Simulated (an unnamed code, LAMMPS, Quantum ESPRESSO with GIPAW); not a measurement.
# NMR parameters of a model of phosphate glass, P6Ca3O18, part 2 of 3

LAMMPS, the unnamed code and Quantum ESPRESSO with GIPAW; PBEsol.

So far: Making the glass; DFT relaxation.

### 2. DFT relaxation (continued)

Level of this step: DFT, PBEsol, plane waves, PAW, scalar-relativistic, relaxation; PAW set soft_1 (unnamed code).

Relaxation path (22 of 23):

```
step  energy less that of the first step (eV)  largest force component (eV/Å)  pressure (GPa)  volume (Å³)
   1                                   0.0000                          2.8293            0.65       372.87
   2                                  -1.4738                          2.3304            1.06       365.03
   3                                  -2.0204                          1.3014            1.09       362.10
   4                                  -2.3881                          0.8643           -0.28       369.73
   5                                  -2.6143                          0.7323           -0.67       372.98
   6                                  -2.8613                          0.6311           -0.70       372.40
   7                                  -3.0847                          0.3359           -0.30       372.03
   8                                  -3.1727                          0.8285           -1.44       372.12
   9                                  -3.3045                          0.4975            0.73       368.36
  10                                  -3.3942                          0.2661           -0.21       367.60
  11                                  -3.4159                          0.3696           -0.53       364.82
  13                                  -3.4604                          0.3167           -0.34       363.87
  14                                  -3.4789                          0.2303           -0.08       363.84
  15                                  -3.5113                          0.1727            0.02       362.32
  16                                  -3.5219                          0.1863            0.12       363.80
  17                                  -3.5183                          0.1718            0.03       363.48
  18                                  -3.5381                          0.0601            0.03       363.36
  19                                  -3.5402                          0.0729           -0.07       363.55
  20                                  -3.5422                          0.0443            0.02       363.10
  21                                  -3.5419                          0.0467           -0.01       363.37
  22                                  -3.5421                          0.0181            0.00       363.35
 23*                                  -3.5587                          0.0189            0.05       363.35
```

Relaxation steps marked * repeat the geometry before them on a plane-wave basis chosen anew for their cell, so energy and pressure can jump there. Other such steps can lie between the rows shown. Relaxation step 17 was tried and not accepted.

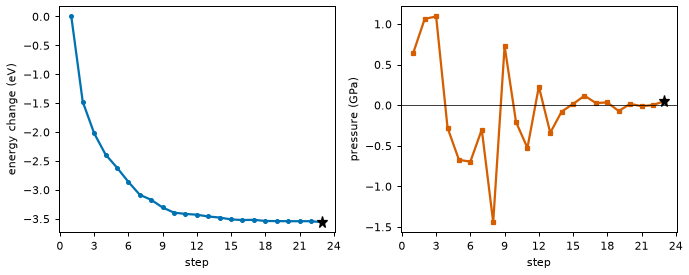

Energy and pressure along the relaxation. Stars mark steps on a basis chosen anew.

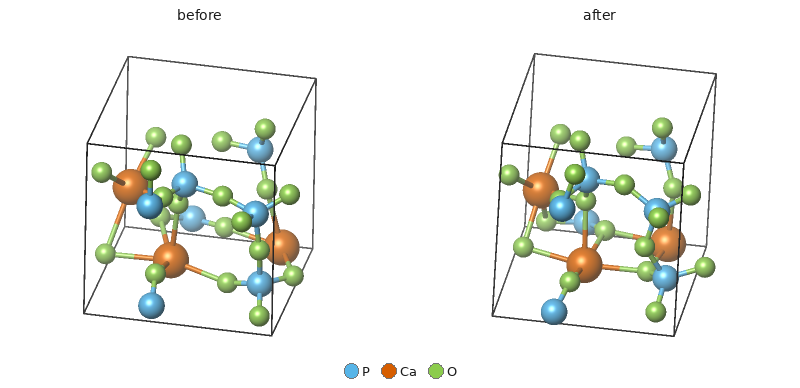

The structure before and after the relaxation, drawn at the same scale.

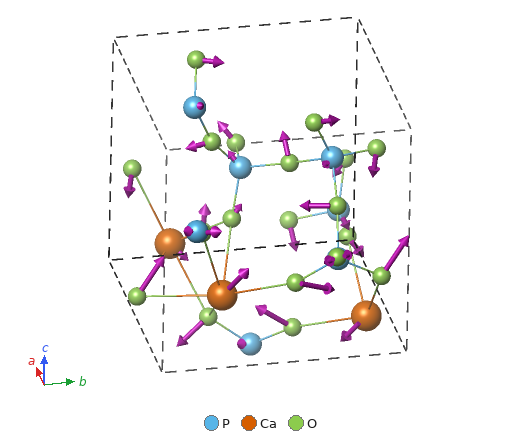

Displacements in the relaxation, exaggerated, measured against the changing cell; the longest in the cell stands for 0.95 Å. Some periodic images of atoms are drawn too.

```
     cell as run  before  after  change
           a (Å)   7.198  7.127  -1.0 %
           b (Å)   7.198  7.032  -2.3 %
           c (Å)   7.198  7.296  +1.4 %
           α (°)   90.00  86.50  -3.9 %
           β (°)   90.00  91.59  +1.8 %
           γ (°)   90.00  84.94  -5.6 %
volume (Å³/atom)   13.81  13.46  -2.6 %
```

The atoms that moved most (Å, as changes of fractional coordinates times the final cell):

| atom | dx | dy | dz | length |
| --- | --- | --- | --- | --- |
| O17 | -0.743 | 0.559 | 0.173 | 0.946 |
| O20 | 0.723 | -0.532 | 0.113 | 0.905 |
| O27 | 0.364 | 0.569 | 0.584 | 0.893 |
| Ca8 | 0.537 | 0.545 | 0.155 | 0.781 |
| O12 | -0.232 | -0.608 | -0.413 | 0.771 |
| O23 | 0.037 | -0.652 | 0.042 | 0.655 |
| Ca9 | -0.401 | -0.478 | -0.187 | 0.651 |
| O21 | 0.191 | -0.087 | 0.510 | 0.552 |

The relaxed structure:

```cif
data_structure
_symmetry_space_group_name_H-M 'P 1'
_symmetry_Int_Tables_number 1
_cell_length_a 7.1273
_cell_length_b 7.0321
_cell_length_c 7.2957
_cell_angle_alpha 86.497
_cell_angle_beta 91.586
_cell_angle_gamma 84.939
_cell_volume 363.35
loop_
_atom_site_label
_atom_site_type_symbol
_atom_site_fract_x
_atom_site_fract_y
_atom_site_fract_z
_atom_site_occupancy
P1 P 0.58316 0.41251 0.62110 1
P2 P 0.62272 0.88014 0.12593 1
P3 P 0.99390 0.34781 0.65974 1
P4 P 0.03401 0.34156 0.08188 1
P5 P 0.67501 0.81980 0.53446 1
P6 P 0.08351 0.75049 0.57861 1
Ca7 Ca 0.30670 0.12239 0.38309 1
Ca8 Ca 0.53380 0.41854 0.10321 1
Ca9 Ca 0.12676 0.80782 0.05887 1
O10 O 0.02900 0.53611 0.53937 1
O11 O 0.47609 0.39698 0.44330 1
O12 O 0.11253 0.13266 0.10471 1
O13 O 0.87754 0.86126 0.60537 1
O14 O 0.53536 0.97801 0.57335 1
O15 O 0.50791 0.35135 0.80046 1
O16 O 0.16098 0.82682 0.40206 1
O17 O 0.46839 0.75454 0.07138 1
O18 O 0.18865 0.75017 0.75650 1
O19 O 0.80116 0.86357 0.02161 1
O20 O 0.19016 0.46846 0.13035 1
O21 O 0.63866 0.62802 0.64564 1
O22 O 0.84737 0.39098 0.16505 1
O23 O 0.69491 0.76677 0.33265 1
O24 O 0.98459 0.40536 0.85988 1
O25 O 0.12950 0.18549 0.62265 1
O26 O 0.79049 0.30298 0.59612 1
O27 O 0.54231 0.07975 0.17129 1
```

### 3. Field gradients

Nuclei with spin above ½ feel the field gradient, which sets the width and offset of their lines. It is a ground-state property, so one SCF run gives it.

This step: DFT, PBEsol, plane waves, PAW, scalar-relativistic, field gradients; PAW set soft_1, on the relaxed atoms.

input.yaml reads:

```yaml
crystal:
  lattice:
    - [7.11957946, 0.31429848, -0.10467244]
    - [0.31429848, 7.02162834, 0.2213177]
    - [-0.10467244, 0.2213177, 7.29157801]
  atoms:
    - { symbol: P, position: [0.5831604, 0.4125149, 0.62110275] }
    - { symbol: P, position: [0.62271685, 0.88014031, 0.12592867] }
[... 19 atom lines left out ...]
    - { symbol: O, position: [0.84736956, 0.39097604, 0.16504564] }
    - { symbol: O, position: [0.69490658, 0.76677426, 0.33264699] }
    - { symbol: O, position: [0.98459138, 0.40535936, 0.85988023] }
    - { symbol: O, position: [0.12950479, 0.18549376, 0.62264871] }
    - { symbol: O, position: [0.79049203, 0.30298035, 0.59612157] }
    - { symbol: O, position: [0.54230869, 0.07974848, 0.17129191] }
  symmetry: { detect: false }
kpoints:
  mp_grid: { grid: [2, 2, 2] }
scf:
  occupations: { method: fixed }
hamiltonian:
  xc: pbesol
  pseudopotentials:
    kind: paw
    frozen_core: stored
    paw: { folder: soft_1 }
    xc_functional: pbe
output:
  forces: true
  stress: true
  efg: { quadrupole_moments_barn: { Ca: -0.0408, O: -0.02558 } }
  write_density: true
  write_potential: true
  elf: true
  volumetric_format: npy
```

Run with:

```console
dft run input.yaml --threads 4 --pin off --max-ram 14336MiB --backend cpu --events-out ev --progress --plain --runs-dir out
```

Numbers of over 12 decimals in the logs are rounded to 6 here.

Output:

```text
[... set-up, SCF cycles and energies left out ...]
--- PAW observables at the nuclei: V_zz in 10²¹ V/m², potentials from the cell's mean, atoms counted from 1 ---
  atom   1  P  V_zz =    -8.512829   η = 0.5526   by run symmetry: not_imposed
            electrostatic potential = -1487.480780 V   contact ρ = none
  atom   2  P  V_zz =    +8.981401   η = 0.3036   by run symmetry: not_imposed
            electrostatic potential = -1488.495926 V   contact ρ = none
  atom   3  P  V_zz =    -5.546694   η = 0.2142   by run symmetry: not_imposed
            electrostatic potential = -1486.831053 V   contact ρ = none
  atom   4  P  V_zz =    +8.452585   η = 0.3376   by run symmetry: not_imposed
            electrostatic potential = -1488.296618 V   contact ρ = none
  atom   5  P  V_zz =    -5.668981   η = 0.2330   by run symmetry: not_imposed
            electrostatic potential = -1487.097782 V   contact ρ = none
  atom   6  P  V_zz =    -8.479064   η = 0.5681   by run symmetry: not_imposed
            electrostatic potential = -1487.471545 V   contact ρ = none
  atom   7  Ca V_zz =    +3.463011   η = 0.4848   by run symmetry: not_imposed   C_q = -3.4164 MHz
            electrostatic potential = -2212.765447 V   contact ρ = none
  atom   8  Ca V_zz =    -2.081231   η = 0.8308   by run symmetry: not_imposed   C_q = +2.0532 MHz
            electrostatic potential = -2212.670656 V   contact ρ = none
  atom   9  Ca V_zz =    -2.694008   η = 0.3514   by run symmetry: not_imposed   C_q = +2.6577 MHz
            electrostatic potential = -2212.584177 V   contact ρ = none
  atom  10  O  V_zz =   +14.119200   η = 0.2620   by run symmetry: not_imposed   C_q = -8.7330 MHz
            electrostatic potential = -617.403975 V   contact ρ = none
  atom  11  O  V_zz =    +9.093769   η = 0.1693   by run symmetry: not_imposed   C_q = -5.6247 MHz
            electrostatic potential = -619.222699 V   contact ρ = none
  atom  12  O  V_zz =    +8.932907   η = 0.5229   by run symmetry: not_imposed   C_q = -5.5252 MHz
            electrostatic potential = -619.624005 V   contact ρ = none
  atom  13  O  V_zz =   +13.600533   η = 0.4320   by run symmetry: not_imposed   C_q = -8.4122 MHz
            electrostatic potential = -617.636589 V   contact ρ = none
  atom  14  O  V_zz =    +7.992294   η = 0.1584   by run symmetry: not_imposed   C_q = -4.9434 MHz
            electrostatic potential = -619.491576 V   contact ρ = none
  atom  15  O  V_zz =    +8.526399   η = 0.0887   by run symmetry: not_imposed   C_q = -5.2738 MHz
            electrostatic potential = -619.715953 V   contact ρ = none
  atom  16  O  V_zz =    +9.098172   η = 0.1614   by run symmetry: not_imposed   C_q = -5.6274 MHz
            electrostatic potential = -619.183537 V   contact ρ = none
  atom  17  O  V_zz =    +8.768844   η = 0.1905   by run symmetry: not_imposed   C_q = -5.4237 MHz
            electrostatic potential = -619.878461 V   contact ρ = none
  atom  18  O  V_zz =    +8.320291   η = 0.0901   by run symmetry: not_imposed   C_q = -5.1463 MHz
            electrostatic potential = -619.688961 V   contact ρ = none
  atom  19  O  V_zz =    +8.868184   η = 0.1606   by run symmetry: not_imposed   C_q = -5.4852 MHz
            electrostatic potential = -620.231103 V   contact ρ = none
  atom  20  O  V_zz =    +8.262409   η = 0.3004   by run symmetry: not_imposed   C_q = -5.1105 MHz
            electrostatic potential = -619.602743 V   contact ρ = none
  atom  21  O  V_zz =   +14.369385   η = 0.2193   by run symmetry: not_imposed   C_q = -8.8878 MHz
            electrostatic potential = -617.536171 V   contact ρ = none
  atom  22  O  V_zz =    +8.517941   η = 0.1628   by run symmetry: not_imposed   C_q = -5.2685 MHz
            electrostatic potential = -620.117296 V   contact ρ = none
  atom  23  O  V_zz =   +12.752553   η = 0.3751   by run symmetry: not_imposed   C_q = -7.8877 MHz
            electrostatic potential = -618.057327 V   contact ρ = none
  atom  24  O  V_zz =   +14.220962   η = 0.2378   by run symmetry: not_imposed   C_q = -8.7960 MHz
            electrostatic potential = -617.663628 V   contact ρ = none
  atom  25  O  V_zz =    +7.950021   η = 0.1910   by run symmetry: not_imposed   C_q = -4.9173 MHz
            electrostatic potential = -619.301957 V   contact ρ = none
  atom  26  O  V_zz =   +13.707101   η = 0.4002   by run symmetry: not_imposed   C_q = -8.4781 MHz
            electrostatic potential = -617.587030 V   contact ρ = none
  atom  27  O  V_zz =    +9.436131   η = 0.2376   by run symmetry: not_imposed   C_q = -5.8365 MHz
            electrostatic potential = -619.742295 V   contact ρ = none
--- Band table (eV; the first three rows and the last of 8) ---
[...]
```

Wall time 11 s (4 threads of Arm Neoverse V1, shared host); peak memory 1.1 GiB.

The largest coupling is 8.9 MHz, on O21 (bridging P-O-P).

### 4. The SCF step for GIPAW

The magnetic response is built on the occupied wave functions of its own program, converged tightly since errors pass straight into the currents.

A patched development version of Quantum ESPRESSO. The PAW files were made with ld1.x from the pslibrary 1.0.0 recipes, with GIPAW reconstruction switched on.

scf.in reads:

```
&control
  calculation = 'scf'
  prefix = 'x'
  outdir = './tmp/'
  pseudo_dir = './'
/
&system
  ibrav = 0
  nat = 27
  ntyp = 3
  ecutwfc = 50
  ecutrho = 330
  nbnd = 84
  nosym = .true.
/
&electrons
  conv_thr = 1.0d-09
  mixing_beta = 0.7
  electron_maxstep = 100
/
ATOMIC_SPECIES
  P 30.974 P.pbesol-n-kjpaw_psl.1.0.0-gipaw.UPF
  Ca 40.078 Ca.pbesol-spn-kjpaw_psl.1.0.0-gipaw.UPF
  O 15.999 O.pbesol-n-kjpaw_psl.1.0.0-gipaw.UPF
CELL_PARAMETERS angstrom
  7.11957946 0.31429848 -0.10467244
  0.31429848 7.02162834 0.22131770
  -0.10467244 0.22131770 7.29157801
ATOMIC_POSITIONS crystal
  P 0.58316040 0.41251490 0.62110275
  P 0.62271685 0.88014031 0.12592867
  P 0.99389809 0.34780878 0.65973825
  P 0.03401039 0.34155587 0.08187604
  P 0.67501234 0.81980277 0.53445800
  P 0.08351350 0.75049156 0.57860817
  Ca 0.30670396 0.12238524 0.38308696
  Ca 0.53380229 0.41853891 0.10320740
  Ca 0.12675905 0.80782366 0.05886793
  O 0.02900053 0.53611250 0.53936716
  O 0.47609161 0.39698237 0.44329702
  O 0.11253374 0.13266076 0.10471330
  O 0.87754266 0.86126342 0.60537075
  O 0.53535651 0.97800599 0.57334762
  O 0.50790784 0.35134859 0.80046323
  O 0.16097902 0.82682414 0.40206273
  O 0.46839346 0.75454344 0.07138053
  O 0.18864517 0.75017483 0.75650230
  O 0.80115984 0.86357465 0.02161420
  O 0.19016393 0.46845935 0.13034998
  O 0.63865780 0.62802271 0.64564097
  O 0.84736956 0.39097604 0.16504564
  O 0.69490658 0.76677426 0.33264699
  O 0.98459138 0.40535936 0.85988023
  O 0.12950479 0.18549376 0.62264871
  O 0.79049203 0.30298035 0.59612157
  O 0.54230869 0.07974848 0.17129191
K_POINTS automatic
  2 2 2 1 1 1
```

Run with:

```console
mpirun -np 4 pw.x -nk 2 -in scf.in > scf.out
```

Output:

```text
bravais-lattice index     =            0
     lattice parameter (alat)  =      13.4686  a.u.
     unit-cell volume          =    2452.0280 (a.u.)^3
     number of atoms/cell      =           27
     number of atomic types    =            3
     number of electrons       =       168.00
     number of Kohn-Sham states=           84
     kinetic-energy cutoff     =      50.0000  Ry
     charge density cutoff     =     330.0000  Ry
     scf convergence threshold =      1.0E-09
     mixing beta               =       0.7000
     number of iterations used =            8  plain     mixing
     Exchange-correlation= SLA-PW-PSX-PSC
                           (   1   4  10   8   0   0   0)
[...]
P                 5.00    30.97400     P ( 1.00)
     Ca               10.00    40.07800     Ca( 1.00)
     O                 6.00    15.99900     O ( 1.00)

     No symmetry found
[...]
number of k points=     4
[...]
Dense  grid:   248197 G-vectors     FFT dimensions: (  80,  80,  80)

     Smooth grid:   117133 G-vectors     FFT dimensions: (  64,  60,  64)

     Check: negative core charge=   -0.000004

     Initial potential from superposition of free atoms

     starting charge     167.9852, renormalised to     168.0000
     Starting wfcs are  120 randomized atomic wfcs

     Self-consistent Calculation

     iteration #  1     ecut=    50.00 Ry     beta= 0.70
     Davidson diagonalization with overlap
     ethr =  1.00E-02,  avg # of iterations =  2.0

     total energy              =   -1457.55912628 Ry
     estimated scf accuracy    <       9.48635434 Ry

     iteration #  2     ecut=    50.00 Ry     beta= 0.70
     Davidson diagonalization with overlap
     ethr =  5.65E-03,  avg # of iterations =  8.2

     total energy              =   -1463.06942443 Ry
     estimated scf accuracy    <       8.20068024 Ry

     iteration #  3     ecut=    50.00 Ry     beta= 0.70
     Davidson diagonalization with overlap
     ethr =  4.88E-03,  avg # of iterations =  2.0

     total energy              =   -1462.81257945 Ry
     estimated scf accuracy    <       2.23962194 Ry

     iteration #  4     ecut=    50.00 Ry     beta= 0.70
     Davidson diagonalization with overlap
     ethr =  1.33E-03,  avg # of iterations =  6.0

     total energy              =   -1464.67293724 Ry
     estimated scf accuracy    <       0.73112748 Ry

     iteration #  5     ecut=    50.00 Ry     beta= 0.70
     Davidson diagonalization with overlap
     ethr =  4.35E-04,  avg # of iterations =  2.0

     total energy              =   -1464.55180784 Ry
     estimated scf accuracy    <       0.36613940 Ry

     iteration #  6     ecut=    50.00 Ry     beta= 0.70
     Davidson diagonalization with overlap
     ethr =  2.18E-04,  avg # of iterations = 13.0

     total energy              =   -1464.81675178 Ry
     estimated scf accuracy    <       6.31923524 Ry

[...]
total energy              =   -1464.71240949 Ry
[...]
iteration # 32     ecut=    50.00 Ry     beta= 0.70
     Davidson diagonalization with overlap
     ethr =  1.92E-11,  avg # of iterations =  5.0

     total energy              =   -1464.71240949 Ry
     estimated scf accuracy    <       0.00000002 Ry

     iteration # 33     ecut=    50.00 Ry     beta= 0.70
     Davidson diagonalization with overlap
     ethr =  1.06E-11,  avg # of iterations =  5.0

     total energy              =   -1464.71240949 Ry
     estimated scf accuracy    <          6.0E-09 Ry

     iteration # 34     ecut=    50.00 Ry     beta= 0.70
     Davidson diagonalization with overlap
     ethr =  3.58E-12,  avg # of iterations =  5.0

     End of self-consistent calculation
     [one-electron energies left out]

!    total energy              =   -1464.71240949 Ry
     total all-electron energy =    -10878.357925 Ry
     estimated scf accuracy    <          9.0E-10 Ry

     The total energy is the sum of the following terms:
     one-electron contribution =    -404.30815787 Ry
     hartree contribution      =     289.41983931 Ry
     xc contribution           =    -197.48725148 Ry
     ewald contribution        =    -567.15922649 Ry
     one-center paw contrib.   =    -585.17761296 Ry

     convergence has been achieved in  34 iterations
[...]
JOB DONE.
```

[end of part 2 of 3]

[Banner, clock, file and message-heading lines were taken out of the pw.x and gipaw.x logs.]

[Logs are printed without paths, hosts, clocks, repeated set-up lines and the standing remarks that a program may print on its own settings, such as how far it seeks lower states.]

[Hosts, paths, dates, database ids (printed as entryN), source tags and the programs' standing remarks are cut or masked in the printed files.]

[Where a shifted k mesh is named, it is that of the shielding runs; field gradients and relaxations by the unnamed code can have run on the unshifted mesh.]

[This study's Quantum ESPRESSO runs used a patched development version (8.0dev).]
